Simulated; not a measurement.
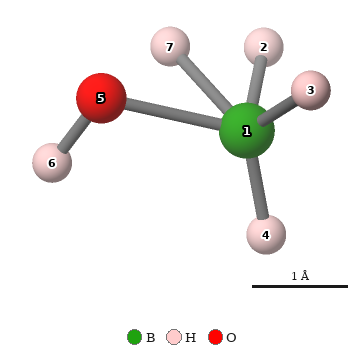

Figure 1. The input geometry (ball-and-stick view, seen at a tilt; atoms are numbered from 1 in the order of the input). Bond lengths as drawn: B–H 1.20 to 1.39 Å, B–O 1.58 Å and H–O 0.97 Å.

# BH5O: molecular dynamics (part 1 of 3)

BH5O, computed with RKS r2SCAN/def2-SVP.

It belongs to a series of runs on one base structure; here: dynamics from the highest image of the converged band. Figures and captions count atoms from 1; the log counts them from 0 in places.

Input:
```yaml
crystal:
  periodic: [false, false, false]
  atoms:
    - { symbol: B, position_ang: [0.072703, -0.260746, 0.011858] }
    - { symbol: H, position_ang: [-0.057983, 0.180483, 1.283887] }
    - { symbol: H, position_ang: [1.133756, 0.167074, -0.364767] }
    - { symbol: H, position_ang: [-0.953939, 0.042476, -0.549967] }
    - { symbol: O, position_ang: [0.160205, -1.786672, 0.414665] }
    - { symbol: H, position_ang: [-0.711873, -2.182041, 0.282524] }
    - { symbol: H, position_ang: [-0.008468, -0.848074, 1.270999] }
basis:
  gaussian: { orbitals: def2-SVP }
hamiltonian:
  xc: r2scan
md:
  timestep: 0.5
  n_steps: 200
  ensemble: nve
  temperature: 300.0
  initial_velocities: maxwell_boltzmann
  seed: 6597
```

Launch command:
```bash
dft run input.yaml --threads 1 --pin off --max-ram 2048MiB --backend cpu --events-out ev --progress --plain --runs-dir out
```

Log:
```
Engine: dft, aarch64-unknown-linux-gnu
Functional definition: r2SCAN
  parameter k0 = 0.174
  parameter k1 = 0.065
  parameter a1 = 4.9479
  exchange = r2scan_x(k0 = k0, k1 = k1, a1 = a1)
  correlation = r2scan_c
587 factors; their error is unknown
mean field evaluation 1: about -2796.0361 eV, gradient 4.1e1 eV
mean field evaluation 2: about -2790.2007 eV, gradient 7.0e1 eV
mean field evaluation 4: about -2799.4735 eV, gradient 1.6e0 eV
mean field evaluation 8: about -2799.4678 eV, gradient 2.1e-2 eV
mean field -2799.46781657 eV, -102.8785447117 hartree, gradient 3.9e-5 eV, S^2 0.000000; 0 other end points of the search recorded, 0 dependent functions left out
the calculation of the forces begins
reference -2799.46782442 eV, -102.8785449999 hartree; 9, 9 occupied and 44, 44 virtual orbitals, 587 factors
md step     0: t =     0.00 fs  T =   300.0 K  F+E_penalty+E_count = -2799.46781657 eV  E_kin = 0.193890 eV  conserved = -2799.27392658 eV  (23 SCF iters)
these checks for a lower state are left out or cut short: starts, cluster_reference, orbital_swaps, neighbouring_geometries, increment
587 factors; their error is unknown
mean field evaluation 16: about -2799.4748 eV, gradient 2.8e-3 eV
mean field -2799.46184842 eV, -102.8783253859 hartree, gradient 5.9e-6 eV, S^2 0.000000; 0 other end points of the search recorded, 0 dependent functions left out
the calculation of the forces begins
reference -2799.46185626 eV, -102.8783256743 hartree; 9, 9 occupied and 44, 44 virtual orbitals, 587 factors
md step     1: t =     0.50 fs  T =   291.0 K  F+E_penalty+E_count = -2799.46184842 eV  E_kin = 0.188058 eV  conserved = -2799.27379005 eV  (28 SCF iters)
[... from here on the SCF iterations and repeated set-up lines of each step are left out, up to the last step ...]
md step     2: t =     1.00 fs  T =   267.0 K  F+E_penalty+E_count = -2799.44612064 eV  E_kin = 0.172568 eV  conserved = -2799.27355283 eV  (28 SCF iters)
md step     3: t =     1.50 fs  T =   233.5 K  F+E_penalty+E_count = -2799.42418238 eV  E_kin = 0.150906 eV  conserved = -2799.27327646 eV  (28 SCF iters)
md step     4: t =     2.00 fs  T =   196.9 K  F+E_penalty+E_count = -2799.40027946 eV  E_kin = 0.127264 eV  conserved = -2799.27301573 eV  (28 SCF iters)
md step     5: t =     2.50 fs  T =   163.5 K  F+E_penalty+E_count = -2799.37848365 eV  E_kin = 0.105674 eV  conserved = -2799.27280930 eV  (28 SCF iters)
md step     6: t =     3.00 fs  T =   138.3 K  F+E_penalty+E_count = -2799.36205781 eV  E_kin = 0.089379 eV  conserved = -2799.27267858 eV  (28 SCF iters)
md step     7: t =     3.50 fs  T =   124.5 K  F+E_penalty+E_count = -2799.35309137 eV  E_kin = 0.080461 eV  conserved = -2799.27263050 eV  (28 SCF iters)
md step     8: t =     4.00 fs  T =   123.3 K  F+E_penalty+E_count = -2799.35236972 eV  E_kin = 0.079708 eV  conserved = -2799.27266189 eV  (28 SCF iters)
md step     9: t =     4.50 fs  T =   134.1 K  F+E_penalty+E_count = -2799.35941305 eV  E_kin = 0.086650 eV  conserved = -2799.27276336 eV  (28 SCF iters)
md step    10: t =     5.00 fs  T =   154.3 K  F+E_penalty+E_count = -2799.37262931 eV  E_kin = 0.099709 eV  conserved = -2799.27292009 eV  (28 SCF iters)
md step    11: t =     5.50 fs  T =   180.2 K  F+E_penalty+E_count = -2799.38956489 eV  E_kin = 0.116455 eV  conserved = -2799.27311033 eV  (28 SCF iters)
md step    12: t =     6.00 fs  T =   207.3 K  F+E_penalty+E_count = -2799.40727273 eV  E_kin = 0.133970 eV  conserved = -2799.27330246 eV  (28 SCF iters)
md step    13: t =     6.50 fs  T =   231.1 K  F+E_penalty+E_count = -2799.42283505 eV  E_kin = 0.149381 eV  conserved = -2799.27345369 eV  (28 SCF iters)
md step    14: t =     7.00 fs  T =   248.4 K  F+E_penalty+E_count = -2799.43404601 eV  E_kin = 0.160531 eV  conserved = -2799.27351505 eV  (28 SCF iters)
md step    15: t =     7.50 fs  T =   258.0 K  F+E_penalty+E_count = -2799.44017134 eV  E_kin = 0.166727 eV  conserved = -2799.27344405 eV  (28 SCF iters)
md step    16: t =     8.00 fs  T =   262.0 K  F+E_penalty+E_count = -2799.44257098 eV  E_kin = 0.169343 eV  conserved = -2799.27322826 eV  (24 SCF iters)
md step    17: t =     8.50 fs  T =   266.0 K  F+E_penalty+E_count = -2799.44483433 eV  E_kin = 0.171926 eV  conserved = -2799.27290852 eV  (28 SCF iters)
md step    18: t =     9.00 fs  T =   277.8 K  F+E_penalty+E_count = -2799.45210631 eV  E_kin = 0.179525 eV  conserved = -2799.27258109 eV  (28 SCF iters)
md step    19: t =     9.50 fs  T =   305.2 K  F+E_penalty+E_count = -2799.46959068 eV  E_kin = 0.197223 eV  conserved = -2799.27236764 eV  (28 SCF iters)
md step    20: t =    10.00 fs  T =   353.3 K  F+E_penalty+E_count = -2799.50070530 eV  E_kin = 0.228347 eV  conserved = -2799.27235832 eV  (28 SCF iters)
md step    21: t =    10.50 fs  T =   422.7 K  F+E_penalty+E_count = -2799.54573989 eV  E_kin = 0.273180 eV  conserved = -2799.27256038 eV  (28 SCF iters)
md step    22: t =    11.00 fs  T =   508.8 K  F+E_penalty+E_count = -2799.60175710 eV  E_kin = 0.328865 eV  conserved = -2799.27289185 eV  (27 SCF iters)
md step    23: t =    11.50 fs  T =   604.4 K  F+E_penalty+E_count = -2799.66382659 eV  E_kin = 0.390602 eV  conserved = -2799.27322467 eV  (27 SCF iters)
md step    24: t =    12.00 fs  T =   701.7 K  F+E_penalty+E_count = -2799.72695846 eV  E_kin = 0.453512 eV  conserved = -2799.27344649 eV  (28 SCF iters)
md step    25: t =    12.50 fs  T =   795.8 K  F+E_penalty+E_count = -2799.78780544 eV  E_kin = 0.514297 eV  conserved = -2799.27350832 eV  (28 SCF iters)
md step    26: t =    13.00 fs  T =   885.0 K  F+E_penalty+E_count = -2799.84541684 eV  E_kin = 0.571980 eV  conserved = -2799.27343662 eV  (28 SCF iters)
md step    27: t =    13.50 fs  T =   971.0 K  F+E_penalty+E_count = -2799.90086335 eV  E_kin = 0.627556 eV  conserved = -2799.27330687 eV  (28 SCF iters)
md step    28: t =    14.00 fs  T =  1056.7 K  F+E_penalty+E_count = -2799.95611933 eV  E_kin = 0.682923 eV  conserved = -2799.27319630 eV  (28 SCF iters)
md step    29: t =    14.50 fs  T =  1144.6 K  F+E_penalty+E_count = -2800.01289271 eV  E_kin = 0.739744 eV  conserved = -2799.27314826 eV  (28 SCF iters)
md step    30: t =    15.00 fs  T =  1236.0 K  F+E_penalty+E_count = -2800.07197802 eV  E_kin = 0.798819 eV  conserved = -2799.27315893 eV  (28 SCF iters)
md step    31: t =    15.50 fs  T =  1330.8 K  F+E_penalty+E_count = -2800.13330732 eV  E_kin = 0.860108 eV  conserved = -2799.27319884 eV  (28 SCF iters)
md step    32: t =    16.00 fs  T =  1428.4 K  F+E_penalty+E_count = -2800.19638814 eV  E_kin = 0.923143 eV  conserved = -2799.27324532 eV  (28 SCF iters)
md step    33: t =    16.50 fs  T =  1527.7 K  F+E_penalty+E_count = -2800.26065604 eV  E_kin = 0.987362 eV  conserved = -2799.27329435 eV  (27 SCF iters)
md step    34: t =    17.00 fs  T =  1627.9 K  F+E_penalty+E_count = -2800.32549943 eV  E_kin = 1.052131 eV  conserved = -2799.27336857 eV  (24 SCF iters)
md step    35: t =    17.50 fs  T =  1727.4 K  F+E_penalty+E_count = -2800.38991402 eV  E_kin = 1.116412 eV  conserved = -2799.27350191 eV  (27 SCF iters)
md step    36: t =    18.00 fs  T =  1823.2 K  F+E_penalty+E_count = -2800.45201326 eV  E_kin = 1.178304 eV  conserved = -2799.27370973 eV  (28 SCF iters)
md step    37: t =    18.50 fs  T =  1910.6 K  F+E_penalty+E_count = -2800.50880152 eV  E_kin = 1.234829 eV  conserved = -2799.27397244 eV  (28 SCF iters)
md step    38: t =    19.00 fs  T =  1984.0 K  F+E_penalty+E_count = -2800.55647062 eV  E_kin = 1.282234 eV  conserved = -2799.27423708 eV  (27 SCF iters)
md step    39: t =    19.50 fs  T =  2037.5 K  F+E_penalty+E_count = -2800.59124598 eV  E_kin = 1.316822 eV  conserved = -2799.27442381 eV  (27 SCF iters)
md step    40: t =    20.00 fs  T =  2067.4 K  F+E_penalty+E_count = -2800.61062405 eV  E_kin = 1.336167 eV  conserved = -2799.27445731 eV  (27 SCF iters)
md step    41: t =    20.50 fs  T =  2073.7 K  F+E_penalty+E_count = -2800.61452728 eV  E_kin = 1.340226 eV  conserved = -2799.27430140 eV  (27 SCF iters)
md step    42: t =    21.00 fs  T =  2060.6 K  F+E_penalty+E_count = -2800.60575575 eV  E_kin = 1.331751 eV  conserved = -2799.27400509 eV  (27 SCF iters)
md step    43: t =    21.50 fs  T =  2035.6 K  F+E_penalty+E_count = -2800.58925657 eV  E_kin = 1.315594 eV  conserved = -2799.27366247 eV  (27 SCF iters)
md step    44: t =    22.00 fs  T =  2007.2 K  F+E_penalty+E_count = -2800.57063750 eV  E_kin = 1.297262 eV  conserved = -2799.27337570 eV  (27 SCF iters)
md step    45: t =    22.50 fs  T =  1982.9 K  F+E_penalty+E_count = -2800.55471107 eV  E_kin = 1.281529 eV  conserved = -2799.27318176 eV  (27 SCF iters)
md step    46: t =    23.00 fs  T =  1967.7 K  F+E_penalty+E_count = -2800.54479796 eV  E_kin = 1.271707 eV  conserved = -2799.27309099 eV  (27 SCF iters)
md step    47: t =    23.50 fs  T =  1964.2 K  F+E_penalty+E_count = -2800.54257062 eV  E_kin = 1.269478 eV  conserved = -2799.27309303 eV  (27 SCF iters)
md step    48: t =    24.00 fs  T =  1972.9 K  F+E_penalty+E_count = -2800.54824782 eV  E_kin = 1.275097 eV  conserved = -2799.27315087 eV  (27 SCF iters)
md step    49: t =    24.50 fs  T =  1992.5 K  F+E_penalty+E_count = -2800.56100917 eV  E_kin = 1.287759 eV  conserved = -2799.27325059 eV  (27 SCF iters)
md step    50: t =    25.00 fs  T =  2020.7 K  F+E_penalty+E_count = -2800.57936161 eV  E_kin = 1.306010 eV  conserved = -2799.27335129 eV  (27 SCF iters)
md step    51: t =    25.50 fs  T =  2055.1 K  F+E_penalty+E_count = -2800.60161727 eV  E_kin = 1.328185 eV  conserved = -2799.27343182 eV  (27 SCF iters)
md step    52: t =    26.00 fs  T =  2092.9 K  F+E_penalty+E_count = -2800.62616703 eV  E_kin = 1.352650 eV  conserved = -2799.27351691 eV  (24 SCF iters)
md step    53: t =    26.50 fs  T =  2132.0 K  F+E_penalty+E_count = -2800.65147290 eV  E_kin = 1.377918 eV  conserved = -2799.27355492 eV  (27 SCF iters)
md step    54: t =    27.00 fs  T =  2170.6 K  F+E_penalty+E_count = -2800.67641452 eV  E_kin = 1.402830 eV  conserved = -2799.27358484 eV  (27 SCF iters)
md step    55: t =    27.50 fs  T =  2207.4 K  F+E_penalty+E_count = -2800.70020431 eV  E_kin = 1.426625 eV  conserved = -2799.27357951 eV  (26 SCF iters)
md step    56: t =    28.00 fs  T =  2242.0 K  F+E_penalty+E_count = -2800.72254262 eV  E_kin = 1.448989 eV  conserved = -2799.27355318 eV  (27 SCF iters)
md step    57: t =    28.50 fs  T =  2274.2 K  F+E_penalty+E_count = -2800.74335717 eV  E_kin = 1.469784 eV  conserved = -2799.27357337 eV  (26 SCF iters)
md step    58: t =    29.00 fs  T =  2302.9 K  F+E_penalty+E_count = -2800.76202124 eV  E_kin = 1.488360 eV  conserved = -2799.27366107 eV  (26 SCF iters)
md step    59: t =    29.50 fs  T =  2325.7 K  F+E_penalty+E_count = -2800.77693604 eV  E_kin = 1.503129 eV  conserved = -2799.27380727 eV  (26 SCF iters)
md step    60: t =    30.00 fs  T =  2339.1 K  F+E_penalty+E_count = -2800.78569548 eV  E_kin = 1.511747 eV  conserved = -2799.27394842 eV  (26 SCF iters)
md step    61: t =    30.50 fs  T =  2339.6 K  F+E_penalty+E_count = -2800.78608886 eV  E_kin = 1.512088 eV  conserved = -2799.27400081 eV  (26 SCF iters)
md step    62: t =    31.00 fs  T =  2326.0 K  F+E_penalty+E_count = -2800.77726571 eV  E_kin = 1.503320 eV  conserved = -2799.27394572 eV  (26 SCF iters)
md step    63: t =    31.50 fs  T =  2299.7 K  F+E_penalty+E_count = -2800.76010466 eV  E_kin = 1.486303 eV  conserved = -2799.27380155 eV  (26 SCF iters)
md step    64: t =    32.00 fs  T =  2264.0 K  F+E_penalty+E_count = -2800.73685894 eV  E_kin = 1.463229 eV  conserved = -2799.27363020 eV  (26 SCF iters)
md step    65: t =    32.50 fs  T =  2223.2 K  F+E_penalty+E_count = -2800.71033248 eV  E_kin = 1.436869 eV  conserved = -2799.27346340 eV  (26 SCF iters)
md step    66: t =    33.00 fs  T =  2181.5 K  F+E_penalty+E_count = -2800.68324128 eV  E_kin = 1.409919 eV  conserved = -2799.27332195 eV  (26 SCF iters)
md step    67: t =    33.50 fs  T =  2142.6 K  F+E_penalty+E_count = -2800.65792124 eV  E_kin = 1.384733 eV  conserved = -2799.27318813 eV  (26 SCF iters)
md step    68: t =    34.00 fs  T =  2109.6 K  F+E_penalty+E_count = -2800.63648053 eV  E_kin = 1.363430 eV  conserved = -2799.27305036 eV  (26 SCF iters)
md step    69: t =    34.50 fs  T =  2085.9 K  F+E_penalty+E_count = -2800.62101050 eV  E_kin = 1.348103 eV  conserved = -2799.27290734 eV  (26 SCF iters)
md step    70: t =    35.00 fs  T =  2074.5 K  F+E_penalty+E_count = -2800.61356242 eV  E_kin = 1.340770 eV  conserved = -2799.27279260 eV  (26 SCF iters)
md step    71: t =    35.50 fs  T =  2077.9 K  F+E_penalty+E_count = -2800.61568628 eV  E_kin = 1.342921 eV  conserved = -2799.27276490 eV  (23 SCF iters)
md step    72: t =    36.00 fs  T =  2096.1 K  F+E_penalty+E_count = -2800.62758781 eV  E_kin = 1.354705 eV  conserved = -2799.27288330 eV  (26 SCF iters)
md step    73: t =    36.50 fs  T =  2126.1 K  F+E_penalty+E_count = -2800.64726251 eV  E_kin = 1.374103 eV  conserved = -2799.27315960 eV  (26 SCF iters)
md step    74: t =    37.00 fs  T =  2161.3 K  F+E_penalty+E_count = -2800.67037310 eV  E_kin = 1.396854 eV  conserved = -2799.27351896 eV  (26 SCF iters)
md step    75: t =    37.50 fs  T =  2193.4 K  F+E_penalty+E_count = -2800.69143407 eV  E_kin = 1.417619 eV  conserved = -2799.27381459 eV  (26 SCF iters)
md step    76: t =    38.00 fs  T =  2215.8 K  F+E_penalty+E_count = -2800.70599475 eV  E_kin = 1.432081 eV  conserved = -2799.27391362 eV  (26 SCF iters)
md step    77: t =    38.50 fs  T =  2226.2 K  F+E_penalty+E_count = -2800.71259940 eV  E_kin = 1.438815 eV  conserved = -2799.27378475 eV  (26 SCF iters)
md step    78: t =    39.00 fs  T =  2227.7 K  F+E_penalty+E_count = -2800.71326591 eV  E_kin = 1.439753 eV  conserved = -2799.27351312 eV  (26 SCF iters)
md step    79: t =    39.50 fs  T =  2226.5 K  F+E_penalty+E_count = -2800.71221302 eV  E_kin = 1.438969 eV  conserved = -2799.27324409 eV  (27 SCF iters)
md step    80: t =    40.00 fs  T =  2228.9 K  F+E_penalty+E_count = -2800.71365090 eV  E_kin = 1.440545 eV  conserved = -2799.27310602 eV  (27 SCF iters)
md step    81: t =    40.50 fs  T =  2238.4 K  F+E_penalty+E_count = -2800.71982110 eV  E_kin = 1.446673 eV  conserved = -2799.27314761 eV  (27 SCF iters)
md step    82: t =    41.00 fs  T =  2254.1 K  F+E_penalty+E_count = -2800.73017700 eV  E_kin = 1.456841 eV  conserved = -2799.27333599 eV  (27 SCF iters)
md step    83: t =    41.50 fs  T =  2271.8 K  F+E_penalty+E_count = -2800.74185505 eV  E_kin = 1.468277 eV  conserved = -2799.27357761 eV  (27 SCF iters)
md step    84: t =    42.00 fs  T =  2285.8 K  F+E_penalty+E_count = -2800.75106926 eV  E_kin = 1.477300 eV  conserved = -2799.27376915 eV  (26 SCF iters)
md step    85: t =    42.50 fs  T =  2291.3 K  F+E_penalty+E_count = -2800.75472981 eV  E_kin = 1.480894 eV  conserved = -2799.27383580 eV  (27 SCF iters)
md step    86: t =    43.00 fs  T =  2286.6 K  F+E_penalty+E_count = -2800.75161055 eV  E_kin = 1.477840 eV  conserved = -2799.27377013 eV  (27 SCF iters)
md step    87: t =    43.50 fs  T =  2272.7 K  F+E_penalty+E_count = -2800.74251245 eV  E_kin = 1.468876 eV  conserved = -2799.27363649 eV  (27 SCF iters)
md step    88: t =    44.00 fs  T =  2252.5 K  F+E_penalty+E_count = -2800.72933975 eV  E_kin = 1.455805 eV  conserved = -2799.27353459 eV  (27 SCF iters)
md step    89: t =    44.50 fs  T =  2228.3 K  F+E_penalty+E_count = -2800.71367459 eV  E_kin = 1.440151 eV  conserved = -2799.27352312 eV  (24 SCF iters)
md step    90: t =    45.00 fs  T =  2200.8 K  F+E_penalty+E_count = -2800.69592511 eV  E_kin = 1.422352 eV  conserved = -2799.27357310 eV  (27 SCF iters)
md step    91: t =    45.50 fs  T =  2169.5 K  F+E_penalty+E_count = -2800.67573545 eV  E_kin = 1.402143 eV  conserved = -2799.27359267 eV  (27 SCF iters)
```

Timing: the r2SCAN/def2-SVP dynamics run behind this (7 atoms in its input) took 4.6 min of wall time on one thread of Arm Neoverse V1, with a peak memory of 0.1 GiB. The host was shared with other jobs. The program was a development build.
